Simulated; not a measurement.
## Run report: ErTe, single-point calculation (part 1 of 3)

- system: ErTe (Fm-3m, 4 atoms in the cell)
- method: DFT PBEsol+U+J, spin-orbit coupling, plane waves, PAW, U = 7 eV, J = 0.9 eV on Er atom 1 f; U = 7 eV, J = 0.9 eV on Er atom 3 f

The structure was built on a prototype by a generator; it need not be a known phase. The run did not end well. It belongs to a series of runs on one base structure; here: from atoms, default search.

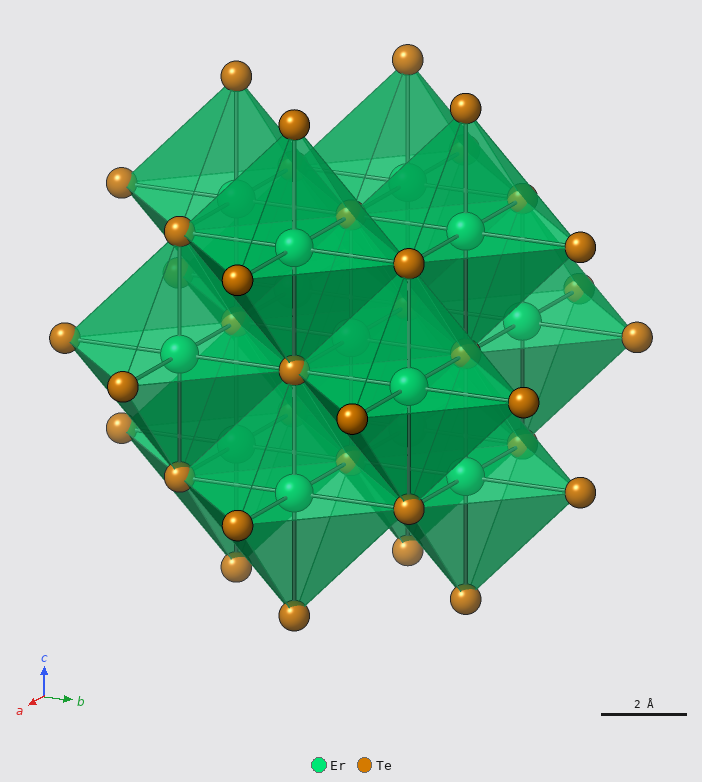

Fig. 1: The input geometry (polyhedral view of the cell 2 times as large as that of the calculation, set on its symmetry axes, seen at an oblique angle; polyhedra are completed across the faces of the cell).

The input:
```yaml
crystal:
  lattice:
    - [0.0, 3.0315014, 3.0315014]
    - [6.0630028, 3.0315014, 3.0315014]
    - [6.0630028, 6.0630028, 0.0]
  atoms:
    - { symbol: Er, position: [0.5, 0.5, 0.0], spin: 3.0, spin_axis: [0.0, 0.0, 1.0] }
    - { symbol: Te, position: [0.0, 0.0, 0.0] }
    - { symbol: Er, position: [0.5, 0.5, 0.5], spin: 3.0, spin_axis: [0.0, 0.0, -1.0] }
    - { symbol: Te, position: [0.0, 0.0, 0.5] }
basis:
  ecutwfc: 420
  ecutrho_ratio: 4
kpoints:
  mp_grid: { grid: [5, 5, 5] }
hamiltonian:
  xc: pbesol
  hubbard:
    sites:
      - { site: 0, l: f, u: 7.0, j: 0.9 }
      - { site: 2, l: f, u: 7.0, j: 0.9 }
scf:
  occupations: { method: gaussian, width: 0.05 }
output:
  forces: true
  stress: true
  eigenvalues: true
  populations: true
  hubbard: { sites: [{ site: 0, l: f }, { site: 2, l: f }] }
  write_density: true
  write_potential: true
  elf: true
  volumetric_format: npy
magnetization:
  noncollinear: true
  spin_orbit: true
```

Launched with:
```bash
dft run input.yaml --threads 4 --pin off --max-ram 6144MiB --backend cpu --events-out ev --progress --plain --runs-dir out
```

The program's output:
```
Warning: output.stress: scf.convergence.dr2_threshold = 1e-7 eV (the SCF's general default) is looser than the 4e-10 eV advised for a printed stress (1e-10 eV for each atom of the cell: 4). What an SCF threshold leaves in a stress goes as its square root, and in the free energy as the threshold itself, and one threshold admits the most on a small cell: of the crystals measured, under no hybrid functional and no lock of the moments, on runs that ended without the residual-converged pass, on stresses that held no estimate of that error, the worst erred by over 100 MPa in a component at 1e-7 eV an atom and by under 5 at 1e-10. Set scf.convergence.dr2_threshold to 4e-10 eV or tighter. The threshold is an SCF's pass mark: one that does not reach it within its budget of iterations ends unconverged, or closes short of it on a stop that the run arms, and scf.convergence.dr2_threshold's page says what that costs each kind of run
basis.fft_grid_basis auto: the FFT boxes are laid along the combinations [[1, 0, 0], [-1, 1, 0], [0, -1, 1]] of the cell's own vectors, 4.287, 6.063 and 4.287 Å long. The dense box has 30×45×30 points. Along the cell's own vectors, as sized, it would have 30×50×60, 2.22 times as many. basis.fft_grid_basis: typed keeps the cell's own vectors: state it where this run's energies or levels are differenced outside the engine with another run's, or held beside a run that keeps those vectors. Those combinations have planes normal to reciprocal vector 3, as the cell's own vectors have. Each planar average written beside output.write_density, output.write_potential has a row for each plane of the box: 30. The volumetric files lie along those combinations, not along the cell's own vectors: a cube or XSF file states them, and fields.json those of NumPy files.
Er: projections on atomic orbitals take those of the free atom [Kr 4d10] 4f12 5s2 5p6 5d0 6s2, of charge +0.00 (hamiltonian.pseudopotentials.projection_atoms); the dataset's partial waves leave at most 2.3e-4 of an orbital's norm unspanned inside its sphere
Te: projections on atomic orbitals take those of the free atom [Kr] 4d10 5s2 5p4, of charge +0.00 (hamiltonian.pseudopotentials.projection_atoms); the dataset's partial waves leave at most 2.3e-7 of an orbital's norm unspanned inside its sphere
Engine: dft, aarch64-unknown-linux-gnu
Pseudopotentials: kind: paw_fr
Pseudopotential: Er, paw_fr, valence charge 22, recommended cutoff 420 eV (normal), Er.paw#standard-fr
Pseudopotential: Te, paw_fr, valence charge 16, recommended cutoff 420 eV (normal), Te.paw#standard-fr
Functional definition: PBEsol
  exchange = pbesol_x
  correlation = pbesol_c
Crystal: 4 atoms, lattice volume = 111.438 Å³
Basis set: ecut = 420 eV, 2173 PW (Γ), FFT grids on a1, −a1+a2, −a2+a3, exchange–correlation on 60×90×60 points (8 copies of the dense FFT grid, shifted against one another)
Bands: 92, of which v1, the nominal top of the filled ones, is band 76 counted from 1 (75 counted from 0)
Symmetry: 8 space group operations + 8 with time reversal
Magnetic group: BNS 64.480 (UNI 578), of the structure as read, at distance tolerance 4.8e-5 Å
k-points: 27 of 125
Projection manifold: j_resolved (fully-relativistic pseudo-atomic orbitals)
Non-local potential: Er, projectors of the file, l = 0: 3, l = 1: 4, l = 2: 4, l = 3: 6
Non-local potential: Te, projectors of the file, l = 0: 2, l = 1: 4, l = 2: 4, l = 3: 4
PAW form: soft (Blöchl's): semilocal exchange-correlation on the pseudo side does not see the compensation charge
PAW frozen core: Er, regenerated for the run's functional, and the local potential with it (the file was generated under x = pbe(κ = 0.804, μ = 0.2195149727645171), c = pbe(β = 0.06672455060314922))
PAW frozen core: Te, regenerated for the run's functional, and the local potential with it (the file was generated under x = pbe(κ = 0.804, μ = 0.2195149727645171), c = pbe(β = 0.06672455060314922))
PAW one-centre angular grid: Er, 590 points (default); XC on 64 Gauss nodes
PAW one-centre angular grid: Te, 590 points (default); XC on 64 Gauss nodes
Initial density: superposition of atomic densities (chi_scale 0.1, normalization cell, long waves kept (reshape's long-wave potential 0.00 eV rms))
Starting moments: Σ|m| = 6 μB on 2 of 4 sites
Initial wavefunctions: pseudopotential atomic-orbital guess
Functional: x = pbesol(κ = 0.804, μ = 0.12345679012345678), c = pbesol(β = 0.046)
```

Cost: the run behind this (4 atoms in its input) was stopped at its time limit after 4.3 min of wall time on 4 threads of Arm Neoverse V1, with a peak memory of 1.7 GiB. The host was shared, so the time is rough. The program was a development build.
